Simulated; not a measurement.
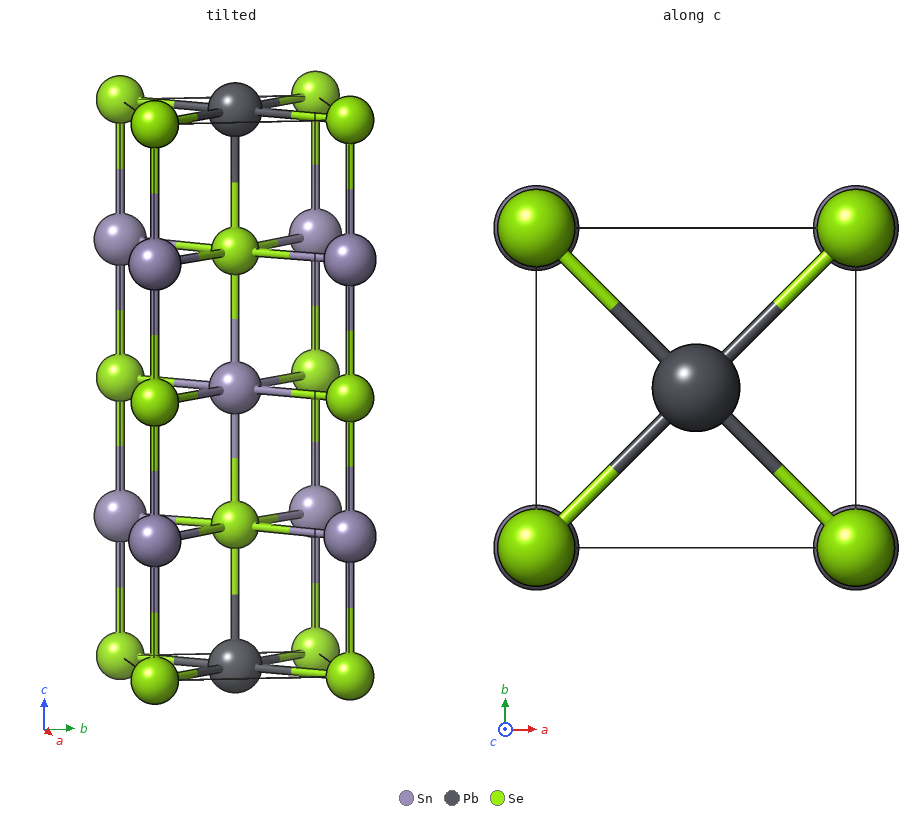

Crystal structure, ball-and-stick style, seen slightly off an axis and along the c axis. The conventional unit cell is drawn as a box.

Sn$_{3}$PbSe$_{4}$, space group P4/mmm (No. 123), a = 4.315 Å, b = 4.315 Å, c = 12.208 Å, α = 90.00°, β = 90.00°, γ = 90.00°. Provenance: a structure type filled with these elements by a generator (whether the compound takes this form wasn't checked). Earlier steps of the study, as a rule a relaxation of our own, may have changed the cell and positions, so they can lie some per cent off the listed ones. The program was used for an electronic-structure calculation on it.

This one geometry was computed with an electronic-structure code (DFT, plane waves, PAW) at three levels of theory: PBE, PBE with spin-orbit coupling and r2SCAN.

### How does the band gap change with the level of theory?

r2SCAN: a metal; PBE: a gap of 0.03 eV, direct; PBE with spin-orbit coupling: a gap of 0.06 eV, direct.

### Collect the results in a table.

| level | cutoff (eV) | k-mesh of the run's cell | gap (eV) | pressure (GPa) |
| --- | --- | --- | --- | --- |
| PBE | 420 | 8×8×4 | 0.03 | 0.0 |
| PBE with spin-orbit coupling | 420 | 8×8×4 | 0.06 | -0.1 |
| r2SCAN | 500 | 8×8×4 | metal | -1.0 |

Gaps are taken on the k-mesh, the band path or extra points of each run.

Wall times with 8 atoms in the input: PBE single point, 37 s; r2SCAN single point, 67 s; PBE single point with spin-orbit coupling, 4.5 min. They ran on 4 threads of Intel Xeon Platinum 8488C (Sapphire Rapids). This isn't a like-for-like benchmark. The hosts were shared with other jobs. The program was a development build.
